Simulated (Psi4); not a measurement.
## CH₃ClSi: property calculation

- system: CH₃ClSi, SMILES C[Si]Cl
- method: wB97X-D/cc-pCVQZ, RKS (Psi4 1.11)

The geometry comes from this level: PBE0-D4/def2-TZVP.

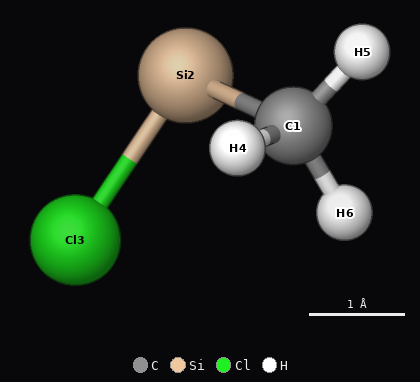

*The structure (ball-and-stick view, seen at a tilt; atoms are numbered from 1 in the order of the input).*

Input file (job.inp):
```
memory 1.6 GB

molecule mol {
  C     -0.420900     0.376200    -0.177100
  Si     0.228200    -0.642100     1.273100
  Cl     1.857700    -1.533900     0.308500
  H      0.353800     1.065800    -0.531400
  H     -1.308700     0.949900     0.100100
  H     -0.668100    -0.280000    -1.019400
  symmetry c1
}

set basis cc-pCVQZ
set puream true
set scf_type df
set dft_radial_points 99
set dft_spherical_points 590

energy_value, wavefunction = energy('wb97x-d', return_wfn=True)
oeprop(wavefunction, 'DIPOLE', 'QUADRUPOLE', 'MULLIKEN_CHARGES', 'LOWDIN_CHARGES')
```

Command:
```bash
psi4 job.inp job.out -n 1
```

The program's output:
```
Psi4 1.11 release

   => Loading Basis Set <=

    Name: CC-PCVQZ
    Role: ORBITAL
    Keyword: BASIS

   => WB97X-D: Empirical Dispersion <=

    Chai and Head-Gordon Dispersion Correction

        s6 =       1.000000

         ---------------------------------------------------------
                                   SCF
                              RKS Reference
                        1 Threads,   1525 MiB Core
         ---------------------------------------------------------

  ==> Geometry <==

    Molecular point group: c1
    Full point group: C1

    Geometry (in Angstrom), charge = 0, multiplicity = 1:

       Center              X                  Y                   Z               Mass
    ------------   -----------------  -----------------  -----------------  -----------------
         C           -1.250194480301     1.214210140328    -0.726266011994    12.000000000000
         SI          -0.601094480301     0.195910140328     0.723933988006    27.976926534650
         CL           1.028405519699    -0.695889859672    -0.240666011994    34.968852682000
         H           -0.475494480301     1.903810140328    -1.080566011994     1.007825032230
         H           -2.137994480301     1.787910140328    -0.449066011994     1.007825032230
         H           -1.497394480301     0.558010140328    -1.568566011994     1.007825032230

  Running in c1 symmetry.

  Rotational constants: A =      0.55321  B =      0.14814  C =      0.11943 [cm^-1]
  Rotational constants: A =  16584.70226  B =   4441.20155  C =   3580.48755 [MHz]
  Nuclear repulsion =  128.153233316674090

  Charge       = 0
  Multiplicity = 1
  Electrons    = 40
  Nalpha       = 20
  Nbeta        = 20

  ==> Algorithm <==

  SCF Algorithm Type is DF.
  DIIS enabled.
  MOM disabled.
  Fractional occupation disabled.
  Guess Type is SAD.
  Energy threshold   = 1.00e-06
  Density threshold  = 1.00e-06
  Integral threshold = 1.00e-12

  ==> Primary Basis <==

  Basis Set: CC-PCVQZ
    Blend: CC-PCVQZ
    Number of shells: 112
    Number of basis functions: 392
    Number of Cartesian functions: 487
    Spherical Harmonics?: true
    Max angular momentum: 4

  ==> DFT Potential <==

   => LibXC <=

    Version 7.1.2

   => Composite Functional: WB97X-D <=

    wB97X-D Hyb-GGA Exchange-Correlation Functional

    Deriv               =              1
    GGA                 =           TRUE
    Meta                =          FALSE

    Exchange Hybrid     =           TRUE
    MP2 Hybrid          =          FALSE

   => Exchange-Correlation Functionals <=

    1.0000   wB97X-D range-separated functional

   => Exact (HF) Exchange <=

    0.7780            HF,LR [omega = 0.2000]
    0.2220               HF

   => LibXC Density Thresholds  <==

    XC_HYB_GGA_XC_WB97X_D:  1.00E-14

   => Molecular Quadrature <=

    Radial Scheme          =       TREUTLER
    Pruning Scheme         =           NONE
    Nuclear Scheme         =       TREUTLER

    Blocking Scheme        =         OCTREE
    BS radius alpha        =              1
    Pruning alpha          =              1
    Radial Points          =             99
    Spherical Points       =            590
    Total Points           =         334080
    Total Blocks           =           2467
    Max Points             =            256
    Max Functions          =            333
    Weights Tolerance      =       1.00E-15

   => Loading Basis Set <=

    Name: (CC-PCVQZ AUX)
    Role: JKFIT
    Keyword: DF_BASIS_SCF

  ==> Integral Setup <==

  ==> DiskDFJK: Density-Fitted J/K Matrices <==

    J tasked:                  Yes
    K tasked:                  Yes
    wK tasked:                 Yes
    Omega:               2.000E-01
    Integrals threads:           1
    Memory [MiB]:              200
    Algorithm:                Disk
    Integral Cache:           NONE
    Schwarz Cutoff:          1E-12
    Fitting Condition:       1E-10

   => Auxiliary Basis Set <=

  Basis Set: (CC-PCVQZ AUX)
    Blend: DEF2-UNIVERSAL-JKFIT
    Number of shells: 119
    Number of basis functions: 385
    Number of Cartesian functions: 459
    Spherical Harmonics?: true
    Max angular momentum: 4

  Cached 33.4% of DFT collocation blocks in 0.737 [GiB].

  Minimum eigenvalue in the overlap matrix is 2.5185268370E-05.
  Reciprocal condition number of the overlap matrix is 2.9431542235E-06.
    Using symmetric orthogonalization.

  ==> Pre-Iterations <==

  SCF Guess: Superposition of Atomic Densities via on-the-fly atomic UHF (no occupation information).

   -------------------------
    Irrep   Nso     Nmo
   -------------------------
     A        392     392
   -------------------------
    Total     392     392
   -------------------------

  ==> Iterations <==

                           Total Energy        Delta E     RMS |[F,P]|

   @DF-RKS iter SAD:  -789.03410428070652   -7.89034e+02   0.00000e+00
   @DF-RKS iter   1:  -789.47397525802126   -4.39871e-01   1.74846e-03 ADIIS/DIIS
   @DF-RKS iter   2:  -789.53874616612393   -6.47709e-02   1.28505e-03 ADIIS/DIIS
   @DF-RKS iter   3:  -789.65789487468317   -1.19149e-01   1.42869e-04 ADIIS/DIIS
   @DF-RKS iter   4:  -789.65911533448912   -1.22046e-03   3.48667e-05 DIIS
   @DF-RKS iter   5:  -789.65923188863997   -1.16554e-04   9.52740e-06 DIIS
   @DF-RKS iter   6:  -789.65924090721808   -9.01858e-06   3.79084e-06 DIIS
   @DF-RKS iter   7:  -789.65924226897266   -1.36175e-06   8.07050e-07 DIIS
   @DF-RKS iter   8:  -789.65924239228616   -1.23313e-07   2.91106e-07 DIIS
  Energy and wave function converged.

  ==> Post-Iterations <==

   Electrons on quadrature grid:
      Ntotal   =   40.0000002910 ; deviation = 2.910e-07

    Orbital Energies [Eh]
    ---------------------

    Doubly Occupied:

       1A   -101.684782     2A    -66.302705     3A    -10.277029
       4A     -9.573005     5A     -7.315937     6A     -7.313330
       7A     -7.311443     8A     -5.428086     9A     -3.775993
      10A     -3.771388    11A     -3.766082    12A     -0.920008
      13A     -0.807121    14A     -0.571317    15A     -0.509028
      16A     -0.503957    17A     -0.446468    18A     -0.421823
      19A     -0.409976    20A     -0.313847

    Virtual:

      21A     -0.028530    22A      0.068100    23A      0.091990
      24A      0.126978    25A      0.147057    26A      0.149478
      27A      0.188906    28A      0.190104    29A      0.202083
      30A      0.213887    31A      0.232885    32A      0.234118
      33A      0.260687    34A      0.273553    35A      0.291283
      36A      0.296900    37A      0.303907    38A      0.353763
      39A      0.360078    40A      0.406525    41A      0.411619
      42A      0.428612    43A      0.430796    44A      0.448544
      45A      0.455778    46A      0.505376    47A      0.513716
      48A      0.542159    49A      0.572141    50A      0.614133
      51A      0.627417    52A      0.661316    53A      0.676817
      54A      0.686067    55A      0.706125    56A      0.708189
      57A      0.720355    58A      0.747604    59A      0.780196
      60A      0.780682    61A      0.810408    62A      0.815979
      63A      0.822156    64A      0.844413    65A      0.872042
      66A      0.898705    67A      0.957664    68A      0.971752
      69A      0.972364    70A      0.989014    71A      0.993964
      72A      1.020570    73A      1.033746    74A      1.071757
      75A      1.097894    76A      1.110008    77A      1.125601
      78A      1.169843    79A      1.176400    80A      1.195012
      81A      1.295530    82A      1.307124    83A      1.319295
      84A      1.344986    85A      1.365372    86A      1.381666
      87A      1.388129    88A      1.417019    89A      1.452335
      90A      1.456998    91A      1.489647    92A      1.521905
      93A      1.534731    94A      1.576655    95A      1.647334
      96A      1.731077    97A      1.737838    98A      1.739146
      99A      1.771066   100A      1.817778   101A      1.862114
     102A      1.868120   103A      1.896854   104A      1.942957
     105A      1.958088   106A      1.970690   107A      1.994029
     108A      1.997521   109A      2.025394   110A      2.068327
     111A      2.071353   112A      2.075597   113A      2.091530
     114A      2.105271   115A      2.159378   116A      2.171063
     117A      2.212414   118A      2.224536   119A      2.233342
     120A      2.242737   121A      2.263060   122A      2.272276
     123A      2.288440   124A      2.320799   125A      2.323397
     126A      2.358766   127A      2.377869   128A      2.394504
     129A      2.413246   130A      2.515744   131A      2.534379
     132A      2.555942   133A      2.572900   134A      2.576855
     135A      2.621487   136A      2.669415   137A      2.713089
     138A      2.716774   139A      2.810825   140A      2.835063
     141A      2.865553   142A      2.911325   143A      2.953805
     144A      2.993772   145A      3.018818   146A      3.040234
     147A      3.062148   148A      3.102236   149A      3.222979
     150A      3.249680   151A      3.256050   152A      3.301333
     153A      3.359581   154A      3.423291   155A      3.503607
     156A      3.519248   157A      3.597057   158A      3.637751
     159A      3.677547   160A      3.682680   161A      3.691411
     162A      3.702315   163A      3.705561   164A      3.714683
     165A      3.741420   166A      3.745036   167A      3.772145
     168A      3.786716   169A      3.799231   170A      3.816910
     171A      3.825136   172A      3.898611   173A      3.931854
     174A      3.932010   175A      4.028727   176A      4.034164
     177A      4.040146   178A      4.106602   179A      4.184718
     180A      4.197107   181A      4.267628   182A      4.435995
     183A      4.561916   184A      4.590221   185A      4.764329
     186A      5.211801   187A      5.277688   188A      5.277729
     189A      5.365294   190A      5.416033   191A      5.420615
     192A      5.437474   193A      5.468668   194A      5.535280
     195A      5.706336   196A      5.713760   197A      5.873004
     198A      5.903190   199A      5.908557   200A      6.014987
     201A      6.033501   202A      6.043518   203A      6.101999
     204A      6.106516   205A      6.133190   206A      6.197486
     207A      6.198390   208A      6.221291   209A      6.250998
     210A      6.306165   211A      6.368325   212A      6.373258
     213A      6.376205   214A      6.509189   215A      6.560759
     216A      6.604727   217A      6.630603   218A      6.684636
     219A      6.729190   220A      6.775890   221A      6.825744
     222A      6.855739   223A      6.954777   224A      7.073453
     225A      7.281167   226A      7.354182   227A      7.379413
     228A      7.460039   229A      7.506387   230A      7.562246
     231A      7.692989   232A      7.725727   233A      7.735141
     234A      7.824566   235A      7.872567   236A      7.873768
     237A      8.010859   238A      8.023343   239A      8.029266
     240A      8.329831   241A      8.336698   242A      8.363076
     243A      8.392192   244A      8.400034   245A      8.428495
     246A      8.513608   247A      8.621160   248A      8.676757
     249A      8.702386   250A      8.899066   251A      8.910316
     252A      8.948751   253A      9.082367   254A      9.150643
     255A      9.445057   256A      9.679359   257A      9.800219
     258A      9.825871   259A      9.831418   260A     10.015982
     261A     10.066785   262A     10.248944   263A     10.260545
     264A     10.316080   265A     10.545319   266A     11.140326
     267A     11.427364   268A     11.498655   269A     11.516521
     270A     11.601345   271A     11.629457   272A     11.754397
     273A     12.080296   274A     12.214480   275A     12.234595
     276A     13.399509   277A     13.405802   278A     13.412072
     279A     13.466990   280A     13.506745   281A     13.612187
     282A     13.671000   283A     13.895529   284A     17.336400
     285A     17.401664   286A     17.840142   287A     17.956941
     288A     19.537331   289A     20.452144   290A     20.507922
     291A     20.839406   292A     20.841769   293A     20.863523
     294A     20.875070   295A     20.909918   296A     20.926724
     297A     20.936373   298A     21.139914   299A     21.193079
     300A     21.219996   301A     21.298653   302A     21.528746
     303A     26.242538   304A     26.260374   305A     26.725605
     306A     27.197685   307A     27.197755   308A     31.838442
     309A     32.160992   310A     32.365787   311A     33.118417
     312A     36.796392   313A     36.846839   314A     36.859466
     315A     36.919677   316A     36.958341   317A     37.107747
     318A     38.217290   319A     38.217497   320A     38.220771
     321A     38.221446   322A     38.225086   323A     38.226208
     324A     38.227532   325A     38.234203   326A     38.234521
     327A     47.449539   328A     47.451634   329A     47.454384
     330A     47.472613   331A     47.499125   332A     47.554347
     333A     47.581213   334A     50.856296   335A     50.909218
     336A     51.302000   337A     53.885904   338A     63.487295
     339A     63.526608   340A     63.538900   341A     63.596709
     342A     63.758434   343A     64.373873   344A     64.373951
     345A     64.374390   346A     64.374984   347A     64.375730
     348A     64.376661   349A     64.377058   350A     64.377416
     351A     64.377528   352A     66.277754   353A     66.894032
     354A     66.943706   355A     74.689938   356A     74.691372
     357A     74.702838   358A     74.708907   359A     74.730338
     360A     74.737565   361A     74.744838   362A     96.632998
     363A     97.707728   364A     97.725281   365A     97.727191
     366A     97.743965   367A     97.745280   368A     97.752820
     369A     97.775463   370A    100.199125   371A    100.502326
     372A    100.637712   373A    109.386728   374A    109.395821
     375A    109.440289   376A    109.467230   377A    109.565345
     378A    114.051648   379A    114.060878   380A    114.297460
     381A    114.533916   382A    114.534511   383A    122.027267
     384A    164.729050   385A    164.759223   386A    164.994183
     387A    223.722607   388A    224.220762   389A    224.262261
     390A    263.534197   391A    452.270075   392A    507.097294

    Final Occupation by Irrep:
              A
    DOCC [    20 ]
    NA   [    20 ]
    NB   [    20 ]

  @DF-RKS Final Energy:  -789.65924239228616

   => Energetics <=

    Nuclear Repulsion Energy =            128.1532333166740898
    One-Electron Energy =               -1345.1282490013245479
    Two-Electron Energy =                 467.5940542368417709
    DFT Exchange-Correlation Energy =     -40.2771288745485450
    Empirical Dispersion Energy =          -0.0011520699289519
    VV10 Nonlocal Energy =                  0.0000000000000000
    Total Energy =                       -789.6592423922862736

Computation Completed

Properties will be evaluated at   0.000000,   0.000000,   0.000000 [a0]

Properties computed using the SCF density matrix

 Multipole Moments:

 ------------------------------------------------------------------------------------
     Multipole            Electronic (a.u.)      Nuclear  (a.u.)        Total (a.u.)
 ------------------------------------------------------------------------------------

 L = 1.  Multiply by 2.5417464519 to convert [e a0] to [Debye]
 Dipole X            :          4.2949823           -4.8083688           -0.5133866
 Dipole Y            :         -4.1612710            4.6253043            0.4640332
 Dipole Z            :          2.4658842           -2.6683698           -0.2024856
 Magnitude           :                                                    0.7210361

 ------------------------------------------------------------------------------------

	total time  =         41 seconds =       0.68 minutes

Properties will be evaluated at   0.000000,   0.000000,   0.000000 [a0]
OEProp: No title given, name of density matrix used for the following properties is 'SCF density'

 Multipole Moments:

 ------------------------------------------------------------------------------------
     Multipole            Electronic (a.u.)      Nuclear  (a.u.)        Total (a.u.)
 ------------------------------------------------------------------------------------

 L = 1.  Multiply by 2.5417464519 to convert [e a0] to [Debye]
 Dipole X            :          4.2949823           -4.8083688           -0.5133866
 Dipole Y            :         -4.1612710            4.6253043            0.4640332
 Dipole Z            :          2.4658842           -2.6683698           -0.2024856
 Magnitude           :                                                    0.7210361

 L = 2.  Multiply by 1.3450342976 to convert [e a0^2] to [Debye ang]
 Quadrupole XX       :       -164.8833395          140.8968329          -23.9865067
 Quadrupole XY       :        102.2787984         -101.7259349            0.5528636
 Quadrupole XZ       :          4.5428183           -3.6752257            0.8675926
 Quadrupole YY       :       -111.8163391           88.3771603          -23.4391788
 Quadrupole YZ       :         15.4478060          -14.9760514            0.4717545
 Quadrupole ZZ       :        -80.6770851           54.6952307          -25.9818544
 Traceless XX        :        -45.7577516           46.2404249            0.4826733
 Traceless YY        :          7.3092488           -6.2792476            1.0300012
 Traceless ZZ        :         38.4485029          -39.9611773           -1.5126744

 ------------------------------------------------------------------------------------
  Mulliken Charges: (a.u.)
   Center  Symbol    Alpha    Beta     Spin     Total
       1     C     3.12082  3.12082  0.00000 -0.24165
       2    SI     6.82951  6.82951  0.00000  0.34098
       3    CL     8.62789  8.62789  0.00000 -0.25579
       4     H     0.47168  0.47168  0.00000  0.05665
       5     H     0.47844  0.47844  0.00000  0.04313
       6     H     0.47166  0.47166  0.00000  0.05668

   Total alpha = 20.00000, Total beta = 20.00000, Total charge = -0.00000

  Lowdin Charges: (a.u.)
   Center  Symbol    Alpha    Beta     Spin     Total
       1     C     2.89158  2.89158  0.00000  0.21684
       2    SI     7.12840  7.12840  0.00000 -0.25681
       3    CL     8.32940  8.32940  0.00000  0.34120
       4     H     0.54841  0.54841  0.00000 -0.09683
       5     H     0.55377  0.55377  0.00000 -0.10753
       6     H     0.54844  0.54844  0.00000 -0.09687

  Total alpha = 20.00000, Total beta = 20.00000, Total charge = -0.00000

    Psi4 run time: 0:00:40.26
```

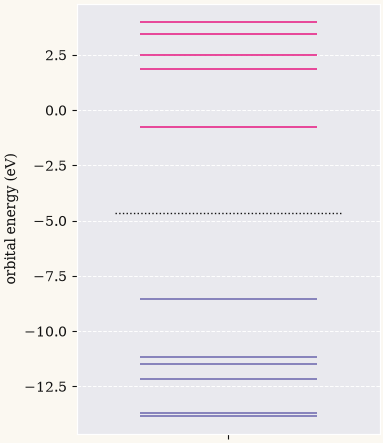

*Orbital energies near the frontier; the dotted line parts filled from empty levels, and levels within 0.02 eV of each other stand side by side.*

Highest filled −8.54 eV, lowest empty −0.78 eV, 7.76 eV apart.

Summary:

| quantity | value |
| --- | --- |
| outcome | converged |
| total energy | −789.659242 hartree |
| dispersion energy | −0.001152 hartree |
| basis functions | 392 |
| HOMO | −8.54 eV |
| LUMO | −0.78 eV |
| dipole moment | 1.83 D |
| hardware | 1 thread of AMD EPYC (Zen 5), 16 GiB of memory available, shared host |
| wall time | 41 s |
| peak memory | 1.3 GiB |
